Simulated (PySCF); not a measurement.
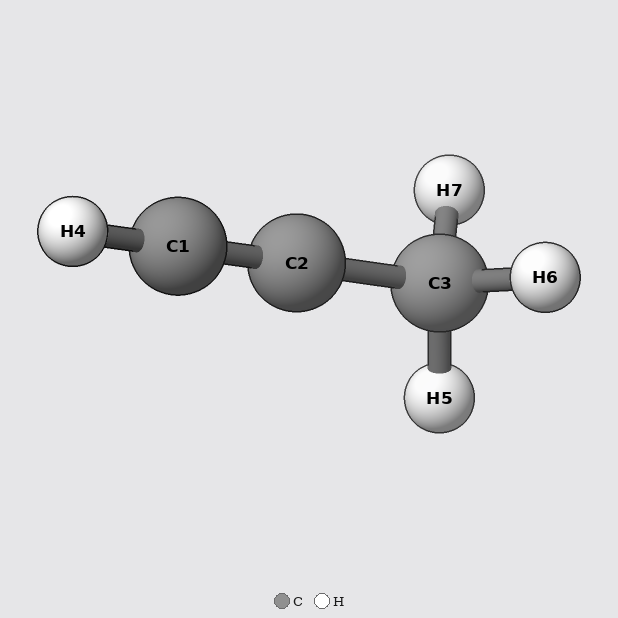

The atoms are numbered. The computed structure is the end point of a PBE0-D3(BJ)/def2-TZVP optimisation. No frequency run is at hand to confirm it as a minimum.

Give the bond lengths.

| bond | length (Å) | order |
| --- | --- | --- |
| C1–C2 | 1.200 | triple |
| C1–H4 | 1.064 | single |
| C2–C3 | 1.449 | single |
| C3–H5 | 1.092 | single |
| C3–H6 | 1.093 | single |
| C3–H7 | 1.092 | single |

Time and hardware: the PBE0-D3(BJ)/def2-TZVP geometry optimisation behind this (7 atoms in its input) took 13 s (wall time) on one thread of AMD EPYC 9R45, with a peak memory of 0.48 GiB. The host was shared with other jobs.
